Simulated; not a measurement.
AlBN2 (SMILES [N][B][N][Al]) (triplet)

```json
{"atom": "Al", "x (Å)": "0.0000", "y (Å)": "0.0000", "z (Å)": "-2.3677"}
{"atom": "B", "x (Å)": "0.0000", "y (Å)": "0.0000", "z (Å)": "0.7504"}
{"atom": "N", "x (Å)": "0.0000", "y (Å)": "0.0000", "z (Å)": "-0.5300"}
{"atom": "N", "x (Å)": "0.0000", "y (Å)": "0.0000", "z (Å)": "2.1473"}
```

Geometry: PBE0-D3(BJ)/pcseg-1.

All numbers below come from an electronic-structure code, isolated molecule in a Gaussian basis; Kohn-Sham density functional theory, functional PBE0.

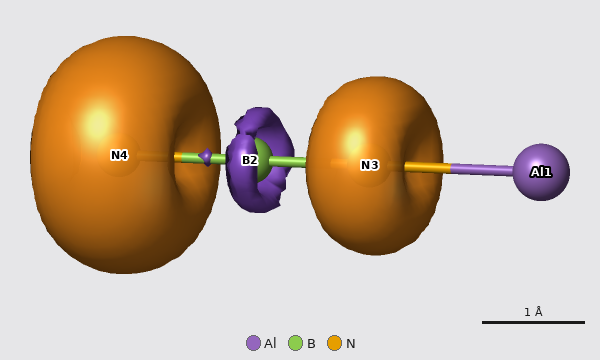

Figure 1. Isosurfaces of the spin density (α minus β) at +0.06 (orange) and −0.06 e/Å³ (purple), seen from one side.

### Where is the unpaired spin?

The unpaired spin (2 electrons) lies mostly on N4 (about 1.5) and N3 (about 0.4), in electrons by Hirshfeld's partition.

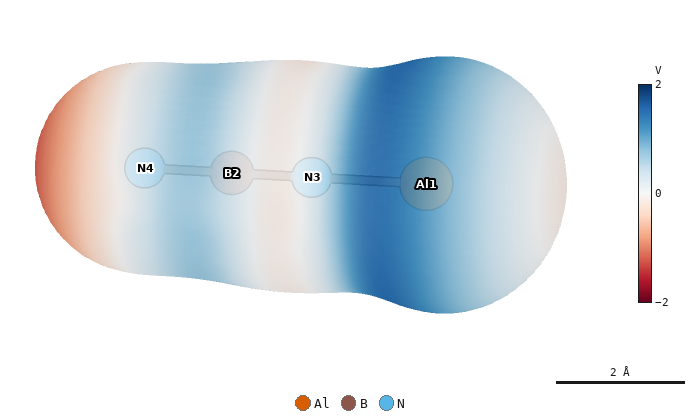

Figure 2. The molecular electrostatic potential painted on the density surface at 0.002 e/bohr³, seen at a tilt; red is negative and blue positive.

### Which sites attract a positive test charge, and which a negative one?

A positive charge is drawn to the negative regions and a negative charge to the positive ones. The most negative region (about −1.3 V, or −30 kcal/mol for a unit charge) lies over N4, the most positive (about +1.6 V, or +37 kcal/mol for a unit charge) over Al1. N4 is a likely acceptor of a hydrogen bond.

### What dipole moment does the calculation give?

Its dipole moment is 1.54 D.

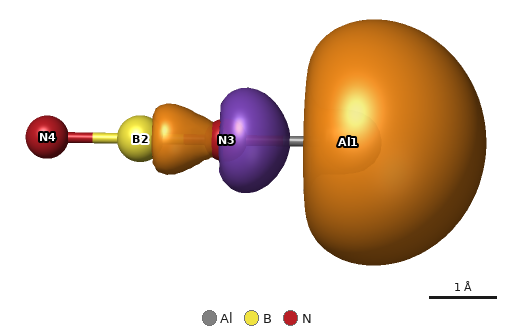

Figure 3. The HOMO (β) at ±0.1 Å⁻³ᐟ² (orange and purple are the two phases), seen from one side.

### What is the character of this orbital?

By Hirshfeld shares it lies mainly on Al1 (about 90 %) and N3 (about 10 %); it is of σ type. Its energy is −6.86 eV.

Run time: the run behind this (4 atoms in its input) took 28 s (wall time) on one thread of Intel Xeon at 2.5 GHz (Skylake/Cascade Lake). Launch command: `dft run input.yaml --threads 1 --pin off --max-ram 2610MiB --events-out events.jsonl --progress --plain --runs-dir runs`. The host was shared, and the program was a development build.
